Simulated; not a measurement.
# Ga2STe monolayer in a perpendicular field

What dipole does a perpendicular field induce in the Ga2STe monolayer, and does the gap follow? A positive field points along +c.

Method: plane-wave DFT, r2SCAN-D4, built-in PAW.

**1. Set-up**

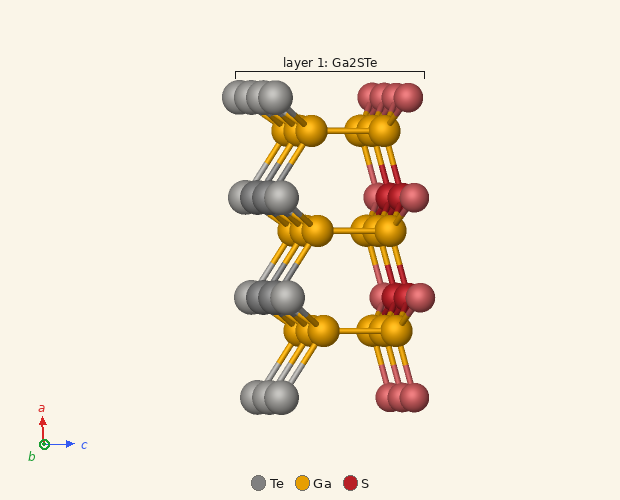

The cell as given, from the side, with the c axis across the page (tellurium grey, gallium orange, sulfur red). 2×2×1 cells are drawn. Some periodic images of atoms are drawn too.

The cell holds 4 atoms: 1 Te, 2 Ga and 1 S. Its edges and angles: a = 3.845 Å, b = 3.845 Å, c = 39.951 Å, α = 90.0°, β = 90.0°, γ = 120.0°. Vacuum lies along c.

**2. Relaxation**

The starting cell is a guess, so the in-plane lattice and the atoms are relaxed first, with the slab cut off from its images along the normal.

Input file input.yaml:

```yaml
crystal:
  lattice:
    - [3.8454, 0.0, 0.0]
    - [-1.9227, 3.3302140877, 0.0]
    - [0.0, 0.0, 39.9507218109]
  atoms:
    - { symbol: Te, position: [0.3333333333, 0.6666666667, 0.4442973542] }
    - { symbol: Ga, position: [0.0, 0.0, 0.4795887596] }
    - { symbol: Ga, position: [0.0, 0.0, 0.5406640015] }
    - { symbol: S, position: [0.3333333333, 0.6666666667, 0.5557026458] }
  periodic: [true, true, false]
kpoints:
  mp_grid: { grid: [12, 12, 1] }
hamiltonian:
  xc: r2scan
  dispersion: d4
scf:
  occupations: { method: fermi_dirac, width: 0.05 }
  convergence: { dr2_threshold: 1.0e-09 }
relax:
  f_tol: 0.004
  max_steps: 90
  cell: {}
output:
  write_potential: true
  write_density: true
  volumetric_format: npy
```

Launch:

```
dft run input.yaml --threads 4 --pin off --max-ram 6144MiB --backend cpu --events-out ev --progress --plain --runs-dir out
```

Numbers of over 12 decimals in the logs are rounded to 6 here.

The log of the run:

```text
Warning: relax.cell: scf.convergence.dr2_threshold = 1e-9 eV is looser than the 1.91549450332e-10 eV advised for a relaxation that steers and ends on the stress (1e-10 eV for each atom of the cell: 4, times the square of relax.cell.stress_2d_tol = 0.05 N/m over 14.5 Å (the atoms' height at the walk's start and 5 Å past either face), 3.460e-2 GPa, over a crystal's default 0.05). What an SCF threshold leaves in a stress goes as its square root, and in the free energy as the threshold itself, and one threshold admits the most on a small cell: [figures from the program's tests cut] Set scf.convergence.dr2_threshold to 1.91549450332e-10 eV or tighter. [rest of the remark cut]
Engine: dft, x86_64-unknown-linux-gnu
Pseudopotentials: kind: paw
Pseudopotential: Te, paw, valence charge 16, recommended cutoff 500 eV (meta_gga), Te.paw
Pseudopotential: Ga, paw, valence charge 13, recommended cutoff 500 eV (meta_gga), Ga.paw
Pseudopotential: S, paw, valence charge 6, recommended cutoff 500 eV (meta_gga), S.paw
Functional definition: r2SCAN
  parameter k0 = 0.174
  parameter k1 = 0.065
  parameter a1 = 4.9479
  exchange = r2scan_x(k0 = k0, k1 = k1, a1 = a1)
  correlation = r2scan_c
Crystal: 4 atoms, lattice volume = 511.609 Å³
Basis set: ecut = 500 eV, 12763 PW (Γ), exchange–correlation on 120×120×1200 points (64 copies of the dense FFT grid, shifted against one another)
Bands: 29, of which v1, the nominal top of the filled ones, is band 24 counted from 1 (23 counted from 0)
Symmetry: 6 space group operations
Space group: P3m1 (ITA 156), of the structure as read, at distance tolerance 8.0e-5 Å
k-points: 19 of 144 (time reversal used)
Non-local potential: Te, projectors of the file, l = 0: 2, l = 1: 2, l = 2: 2, l = 3: 2
Non-local potential: Ga, projectors of the file, l = 0: 2, l = 1: 2, l = 2: 3, l = 3: 1
Non-local potential: S, projectors of the file, l = 0: 2, l = 1: 2, l = 2: 2
PAW form: soft (Blöchl's): semilocal exchange-correlation on the pseudo side does not see the compensation charge
PAW frozen core: Te, regenerated for the run's functional (the file was generated under x = pbe(κ = 0.804, μ = 0.219515), c = pbe(β = 0.066725))
PAW frozen core: Ga, regenerated for the run's functional (the file was generated under x = pbe(κ = 0.804, μ = 0.219515), c = pbe(β = 0.066725))
PAW frozen core: S, regenerated for the run's functional (the file was generated under x = pbe(κ = 0.804, μ = 0.219515), c = pbe(β = 0.066725))
PAW one-centre angular grid: Te, 590 points (default); XC on 160 Gauss nodes
PAW one-centre angular grid: Ga, 590 points (default); XC on 160 Gauss nodes
PAW one-centre angular grid: S, 302 points (default); XC on 160 Gauss nodes
Initial density: superposition of atomic densities (neutral atoms: chi_scale 0, normalization atom), corrected by the library's trained network
Initial wavefunctions: pseudopotential atomic-orbital guess
Functional: x = r2scan, c = r2scan; τ floored in thin density (d = 2e-4 eV/Å³)
SCF iter   1: F=—  HF=-15483.257656 eV  |F-HF|=—  |Δ(HF+E_count)|=         —  Δρ=3.62e-3  dr2=9.68e-2  dr2_τ=1.19e-2  ethr=1.77e-3  ⟨swp⟩=12.5  Hψ=3692  notcnv=0
preconditioner: auto → Resta (q_TF=auto, 1.839 Å⁻¹)  ε∞=1.5  [insulator: Δε(μ)=0.759 eV  Ē_g=14.775 eV  σ=0.050 eV  W_gap=1.00  n_scr=22 (ndim 8)  ℏωp=10.1 eV  f_vac=0.786  D(μ)=0.00/eV (n_scr^D=0)  ε∞_Penn≈1.5  vacuum switching on, ρ_ref=1.6e-2 e/Å³]
SCF iter   2: F=—  HF=-15483.310689 eV  |F-HF|=—  |Δ(HF+E_count)|=   5.30e-2  Δρ=2.00e-3  dr2=2.98e-1  dr2_τ=1.29e-3  ethr=2.02e-4  ⟨swp⟩=5.5  Hψ=1406  notcnv=0  defer=7  recentre
preconditioner: auto → LDOS  [metal: Δε(μ)=0.097 eV  Ē_g=14.606 eV  σ=0.050 eV  W_gap=0.43  n_scr=22 (ndim 8)  ℏωp=10.1 eV  f_vac=0.786  D(μ)=0.36/eV (n_scr^D=4)  β→1.0]
SCF iter   3: F=—  HF=-15483.283838 eV  |F-HF|=—  |Δ(HF+E_count)|=   2.69e-2  Δρ=1.92e-3  dr2=3.46e-2  dr2_τ=7.13e-5  ethr=2.02e-4  ⟨swp⟩=5.4  Hψ=1343  notcnv=0  defer=7
SCF iter   4: F=—  HF=-15483.284041 eV  |F-HF|=—  |Δ(HF+E_count)|=   2.03e-4  Δρ=7.67e-4  dr2=6.85e-3  dr2_τ=5.57e-5  ethr=7.22e-5  ⟨swp⟩=3.6  Hψ=989  notcnv=0  defer=7
SCF iter   5: F=—  HF=-15483.283105 eV  |F-HF|=—  |Δ(HF+E_count)|=   9.36e-4  Δρ=2.48e-4  dr2=4.53e-4  dr2_τ=8.80e-6  ethr=1.43e-5  ⟨swp⟩=3.3  Hψ=1209  notcnv=0  defer=7
SCF iter   6: F=—  HF=-15483.283027 eV  |F-HF|=—  |Δ(HF+E_count)|=   7.76e-5  Δρ=9.38e-5  dr2=6.44e-5  dr2_τ=4.41e-7  ethr=9.44e-7  ⟨swp⟩=3.0  Hψ=1067  notcnv=0  defer=7
SCF iter   7: F=—  HF=-15483.283023 eV  |F-HF|=—  |Δ(HF+E_count)|=   3.94e-6  Δρ=2.81e-5  dr2=4.25e-6  dr2_τ=1.23e-7  ethr=1.34e-7  ⟨swp⟩=2.6  Hψ=1050  notcnv=0  defer=7
SCF iter   8: F=—  HF=-15483.282894 eV  |F-HF|=—  |Δ(HF+E_count)|=   1.29e-4  Δρ=8.45e-6  dr2=4.02e-7  dr2_τ=5.68e-9  ethr=8.86e-9  ⟨swp⟩=3.2  Hψ=1202  notcnv=0  defer=7
SCF iter   9: F=—  HF=-15483.282894 eV  |F-HF|=—  |Δ(HF+E_count)|=   2.16e-8  Δρ=3.54e-6  dr2=6.87e-8  dr2_τ=1.32e-9  ethr=8.37e-10  ⟨swp⟩=2.8  Hψ=1216  notcnv=0  defer=7
SCF iter  10: F=—  HF=-15483.282894 eV  |F-HF|=—  |Δ(HF+E_count)|=   2.08e-8  Δρ=1.03e-6  dr2=4.55e-9  dr2_τ=9.69e-11  ethr=1.43e-10  ⟨swp⟩=3.4  Hψ=1248  notcnv=0  defer=7
SCF iter  11: F=-15483.282894 eV  HF=-15483.282894 eV  |F-HF|=6.40e-10  |Δ(HF+E_count)|=   7.17e-9  Δρ=2.05e-7  dr2=1.73e-10  dr2_τ=1.17e-11  ethr=2.08e-12  ⟨swp⟩=11.2  Hψ=4078  notcnv=0
SCF 1 converged in 11 iterations: F = -15483.282894 eV  dr2 = 1.73e-10
  greatest PAW one-centre occupation: 0.997 electrons in one spin orbital (limit 2), on the Te atom at site 0 (counted from 0), in its partial waves of l = 2
relax step   1: F+E_penalty+E_count = -15483.28289406 eV  Δ(F+E_penalty+E_count) = +0.000e0 eV  max|allowed force component| = 1.716e0 eV/Å  Δτ_max = 0.0000 Å  P = +2.970 N/m  Ω = 511.609 Å³  fix = [c, alpha, beta]  reactions: c +0.000 N/m  (11 SCF iters, accepted)
Crystal: 4 atoms, lattice volume = 512.280 Å³
Initial density: handed on by an earlier stage of this run
Initial wavefunctions: those handed on with the density
iter 1 solved again at ethr=1.21e-3 eV; its pass at ethr=3.10e-3 eV (dr2=5.80e-1 eV) is discarded
SCF iter   1: F=—  HF=-15483.539790 eV  |F-HF|=—  |Δ(HF+E_count)|=         —  Δρ=4.60e-3  dr2=5.86e-1  dr2_τ=2.24e-1  ethr=1.21e-3  ⟨swp⟩=1.9  Hψ=3701  notcnv=0
preconditioner: auto → Resta (q_TF=auto, 1.839 Å⁻¹)  ε∞=1.5  [insulator: Δε(μ)=1.144 eV  Ē_g=14.625 eV  σ=0.050 eV  W_gap=1.00  n_scr=22 (ndim 8)  ℏωp=10.1 eV  f_vac=0.785  D(μ)=0.00/eV (n_scr^D=0)  ε∞_Penn≈1.5  vacuum switching on, ρ_ref=1.6e-2 e/Å³]
[...]
SCF iter   6: F=—  HF=-15483.615857 eV  |F-HF|=—  |Δ(HF+E_count)|=   3.17e-5  Δρ=7.53e-5  dr2=1.68e-5  dr2_τ=8.25e-7  ethr=3.47e-7  ⟨swp⟩=3.0  Hψ=1073  notcnv=0  defer=7
SCF iter   7: F=—  HF=-15483.615869 eV  |F-HF|=—  |Δ(HF+E_count)|=   1.22e-5  Δρ=1.89e-5  dr2=2.08e-6  dr2_τ=2.62e-8  ethr=3.51e-8  ⟨swp⟩=3.1  Hψ=1015  notcnv=0  defer=7
SCF iter   8: F=—  HF=-15483.615741 eV  |F-HF|=—  |Δ(HF+E_count)|=   1.28e-4  Δρ=5.00e-6  dr2=1.23e-7  dr2_τ=1.98e-9  ethr=4.34e-9  ⟨swp⟩=2.9  Hψ=1001  notcnv=0  defer=6
SCF iter   9: F=—  HF=-15483.615741 eV  |F-HF|=—  |Δ(HF+E_count)|=   1.08e-7  Δρ=1.07e-6  dr2=6.38e-9  dr2_τ=2.28e-10  ethr=2.56e-10  ⟨swp⟩=3.0  Hψ=1175  notcnv=0  defer=6
SCF iter  10: F=-15483.615741 eV  HF=-15483.615741 eV  |F-HF|=1.20e-9  |Δ(HF+E_count)|=   4.29e-9  Δρ=4.53e-7  dr2=7.04e-10  dr2_τ=3.11e-11  ethr=2.08e-12  ⟨swp⟩=12.2  Hψ=4414  notcnv=0
SCF 3 converged in 10 iterations: F = -15483.615741 eV  dr2 = 7.04e-10
relax step   3: F+E_penalty+E_count = -15483.61574093 eV  Δ(F+E_penalty+E_count) = -3.060e-2 eV  max|allowed force component| = 3.310e-1 eV/Å  Δτ_max = 0.1163 Å  P = +0.065 N/m  Ω = 503.720 Å³  energy of the carried Pulay correction = +3.692e-4 eV  fix = [c, alpha, beta]  reactions: c +0.000 N/m  (10 SCF iters, accepted)
[...]
relax step   4: F+E_penalty+E_count = -15483.62659975 eV  Δ(F+E_penalty+E_count) = -1.086e-2 eV  max|allowed force component| = 6.673e-2 eV/Å  Δτ_max = 0.0589 Å  P = +0.037 N/m  Ω = 509.496 Å³  energy of the carried Pulay correction = +9.834e-5 eV  fix = [c, alpha, beta]  reactions: c +0.000 N/m  (10 SCF iters, accepted)
[...]
relax step   5: F+E_penalty+E_count = -15483.62694093 eV  Δ(F+E_penalty+E_count) = -3.412e-4 eV  max|allowed force component| = 1.033e-2 eV/Å  Δτ_max = 0.0050 Å  P = +0.031 N/m  Ω = 509.335 Å³  energy of the carried Pulay correction = +1.058e-4 eV  fix = [c, alpha, beta]  reactions: c +0.000 N/m  (8 SCF iters, accepted)
[...]
relax step   6: F+E_penalty+E_count = -15483.62694614 eV  Δ(F+E_penalty+E_count) = -5.204e-6 eV  max|allowed force component| = 1.053e-3 eV/Å  Δτ_max = 0.0007 Å  P = +0.012 N/m  Ω = 509.394 Å³  energy of the carried Pulay correction = +1.031e-4 eV  fix = [c, alpha, beta]  reactions: c +0.000 N/m  (6 SCF iters, accepted)
Initial wavefunctions: pseudopotential atomic-orbital guess (no wavefunctions were taken with the density)
iter 1 solved again at ethr=1.19e-6 eV; its pass at ethr=3.10e-3 eV (dr2=5.70e-4 eV) is discarded
SCF iter   1: F=—  HF=-15483.626973 eV  |F-HF|=—  |Δ(HF+E_count)|=         —  Δρ=2.56e-6  dr2=1.19e-8  dr2_τ=8.34e-9  ethr=1.19e-6  ⟨swp⟩=5.1  Hψ=5824  notcnv=0
eigensolver tolerance schedule: the retry pair's looser diagonalisation over-reported the residual by 47946.35 of it (diagonalisation noise at an unbounded share of the residual, at the tolerance the schedule requests for it); recorded, not acted on — ethr = c·dr2/N_el stays at c = 1.0e-1
preconditioner: auto → Resta (q_TF=auto, 1.840 Å⁻¹)  ε∞=1.5  [insulator: Δε(μ)=1.371 eV  Ē_g=14.548 eV  σ=0.050 eV  W_gap=1.00  n_scr=22 (ndim 8)  ℏωp=10.1 eV  f_vac=0.782  D(μ)=0.00/eV (n_scr^D=0)  ε∞_Penn≈1.5  vacuum switching on, ρ_ref=1.5e-2 e/Å³]
SCF iter   2: F=—  HF=-15483.626846 eV  |F-HF|=—  |Δ(HF+E_count)|=   1.27e-4  Δρ=1.76e-6  dr2=1.11e-8  dr2_τ=1.19e-9  ethr=2.48e-11  ⟨swp⟩=5.9  Hψ=2166  notcnv=0
SCF iter   3: F=—  HF=-15483.626846 eV  |F-HF|=—  |Δ(HF+E_count)|=   1.56e-9  Δρ=6.66e-7  dr2=4.54e-9  dr2_τ=1.34e-10  ethr=2.31e-11  ⟨swp⟩=3.3  Hψ=1275  notcnv=0
SCF iter   4: F=-15483.626846 eV  HF=-15483.626846 eV  |F-HF|=7.80e-10  |Δ(HF+E_count)|=  1.18e-10  Δρ=1.85e-7  dr2=4.68e-10  dr2_τ=2.20e-11  ethr=2.08e-12  ⟨swp⟩=13.9  Hψ=4828  notcnv=0
SCF 7 converged in 4 iterations: F = -15483.626846 eV  dr2 = 4.68e-10
relax step   7: F+E_penalty+E_count = -15483.62684590 eV  Δ(F+E_penalty+E_count) = +1.002e-4 eV  max|allowed force component| = 1.059e-3 eV/Å  Δτ_max = 0.0000 Å  P = +0.011 N/m  Ω = 509.394 Å³  fix = [c, alpha, beta]  reactions: c +0.000 N/m  stress off target by 1.11e-2 N/m on what of the cell is left free  SCF on the basis re-selected at this cell (its energy is not comparable with the rows above)  (4 SCF iters)
basis re-selected at this cell: Δ(F+E_penalty+E_count) = +1.002e-4 eV, ΔP = -0.001 N/m vs the last step (what re-selecting the basis moved, of the pressure what is left beyond the Pulay correction that the steps carried, after the strain that the cell walked since its last selection, with what the two solves' SCF thresholds leave and, on support functions, any second-order correction that the steps lacked; it is no m [...]
WARN: The output density's exchange-correlation potential varies sharply where the density is thin. Do not read a vacuum level from v_tot or v_xc, or from such a field of the output density. On a cell that repeats whose density bears no net charge and no dipole along the vacuum's axis use v_es (v_loc + v_h of the components); under efield.dipole_correction with no amplitude use v_es + v_field, which holds any externa [...]
SCF converged after 4 iterations
Free energy (F): -15483.626846 eV
Harris-Foulkes:  -15483.626846 eV  (|F-HF|=7.80e-10)
Internal energy: -15483.626846 eV  (E = F + TS)
E sigma→0 (E₀):  -15483.626846 eV
Entropy (-TS):   -0.000000 eV (-0.000 meV/atom)
Fermi energy:    -4.603045 eV
--- Per-component energies (eV) ---
  E_band       = -1034.176457
  E_kinetic    = 515.911128
  E_local      = -133877.821253  (includes V_loc(G=0)·N_el)
  E_nonlocal   = 571.689361
  E_hartree    = 66654.158952
  E_xc         = -330.667367
  E_vxc        = -324.136684  (∫ρ·V_xc dr)
  E_paw        = -9303.402383  (= ΣΔE_a)
  E_vpaw       = -1245.980557  (= ΣTr[D̂ρ^β])
  E_aug_tail   = -0.000128  (compensation charges beyond the density's cutoff)
  E_vtau       = 17.841170  (kinetic-family band-sum trace: ∫τ·v_τ [+ j·A + Jᵃ·Aᵃ] dr)
  E_ewald      = 60288.023812
  E_disp       = -0.387917  (pairwise vdW)
  E_core_change = -1.131051  (= ΣΔE_core)
  E_smearing   = -0.000000  (= −TS)
  E_closure    = 0.000000  (closes the sum)
  Σ components = -15483.626846   (vs F -15483.626846, Δ=0.00e0)
--- Forces (eV/Å), atoms counted from 1 ---
  atom   1  Te    -0.00000000    -0.00000000    -0.00090088
  atom   2  Ga     0.00000000    -0.00000000     0.00011258
  atom   3  Ga     0.00000000     0.00000000    -0.00027342
  atom   4  S     -0.00000000    -0.00000000     0.00105772
  max |Σ_I F_I| component: 4.01e-6 eV/Å
--- 2D stress c σ (N/m, compression-positive) ---
        0.011086       0.000000      -0.000000
        0.000000       0.011086       0.000000
       -0.000000       0.000000       0.000000
  P = ½ c Tr σ = 0.0111 N/m
--- Band table (eV; the first three rows and the last of 19) ---
  k-point 0: bands = [... 20 lower, -7.6105, -6.1056, -5.3026, -5.3026, -3.9317, -1.7166, -1.2622, -1.2622, ... 1 higher]
  k-point 1: bands = [... 20 lower, -7.6984, -6.1271, -5.8984, -5.4729, -3.5754, -1.6639, -1.1508, -1.1024, ... 1 higher]
  k-point 2: bands = [... 20 lower, -7.9217, -7.2582, -5.9850, -5.8715, -3.0431, -2.2212, -0.8255, -0.7605, ... 1 higher]
  k-point 18: bands = [... 20 lower, -9.3438, -8.1348, -7.5991, -7.2406, -3.2249, -2.4227, -0.7044, -0.1138, ... 1 higher]
  the weakly bound empty levels are not read free of the cell's end (no_gap_told)
--- Relaxed structure (6 steps of the walk, 6 accepted, 1 SCFs on fresh bases) ---
  F+E_penalty+E_count = -15483.62684590 eV   max|allowed force component| = 1.059e-3 eV/Å   (the final SCF, on the basis selected at the relaxed cell)
  cell:  # Å, volume = 509.3937 Å³
    - [3.837065, 0, 0]
    - [-1.918533, 3.322996, 0]
    - [0, 0, 39.9507218109]
  atoms:
    - { symbol: Te, position: [0.333333, 0.666667, 0.443176] }
    - { symbol: Ga, position: [0, -3.7007434155248955e-17, 0.477219] }
    - { symbol: Ga, position: [0, -3.7007434155248955e-17, 0.538034] }
    - { symbol: S, position: [0.333333, 0.666667, 0.561823] }
```

The job ended after 81 s (4 threads of Intel Xeon Platinum 8488C (Sapphire Rapids), shared host; peak memory 1.9 GiB).

The steps of the relaxation:

```csv
step,energy less that of the first step (eV),largest force component (eV/Å),volume (Å³)
1,0.0000,1.7163,511.61
2,-0.3022,0.7796,512.28
3,-0.3328,0.3310,503.72
4,-0.3437,0.0667,509.50
5,-0.3440,0.0103,509.33
6,-0.3441,0.0011,509.39
7*,-0.3440,0.0011,509.39
```

Relaxation steps marked * repeat the geometry before them on a plane-wave basis chosen anew for their cell, so energy and pressure can jump there.

The run keeps the 6 symmetry operations that it works with, so distortions that break them were not tested.

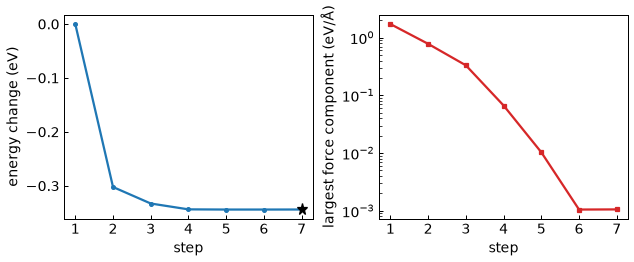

Energy and largest force along the relaxation. Stars mark steps on a basis chosen anew.

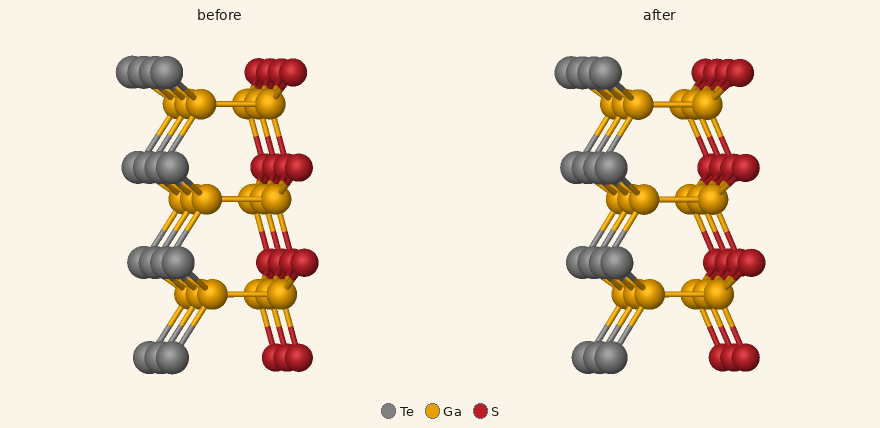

Before and after, at one scale.

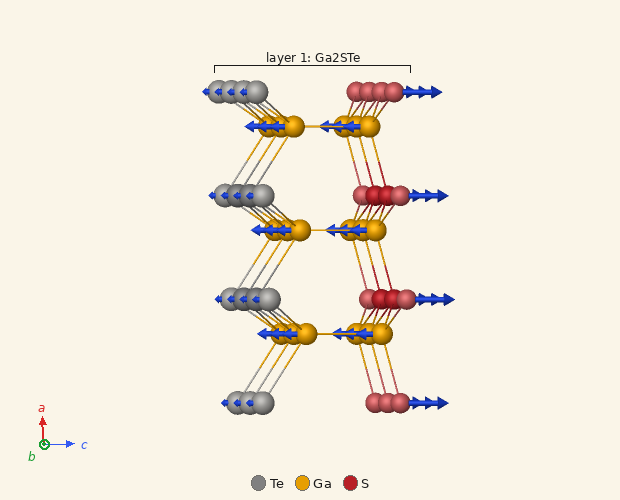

Displacements in the relaxation, exaggerated, measured against the changing cell; the longest in the cell stands for 0.24 Å. 2×2×1 cells are drawn. Some periodic images of atoms are drawn too.

| cell as run | before | after | change |
| --- | --- | --- | --- |
| a (Å) | 3.845 | 3.837 | -0.2 % |
| b (Å) | 3.845 | 3.837 | -0.2 % |

The atoms that moved most (Å, along periodic axes as changes of fractional coordinates times the final cell, across vacuum about the mean position):

```csv
atom,dx,dy,dz,length
S4,0.000,0.000,0.245,0.245
Ga3,0.000,0.000,-0.105,0.105
Ga2,0.000,0.000,-0.095,0.095
Te1,0.000,0.000,-0.045,0.045
```

The lattice constant a goes from 3.845 to 3.837 Å.

(Continued in part 2 of 3.)

[Logs are printed without paths, hosts, clocks, repeated set-up lines and the standing remarks that a program may print on its own settings, such as how far it seeks lower states.]

[Hosts, paths, dates, database ids (printed as entryN), source tags and the programs' standing remarks are cut or masked in the printed files.]

[Maps of the electrostatic potential energy from the program leave out the sawtooth potential of an applied field or a dipole correction, so their vacuum need not be flat; planar profiles and work functions include it.]
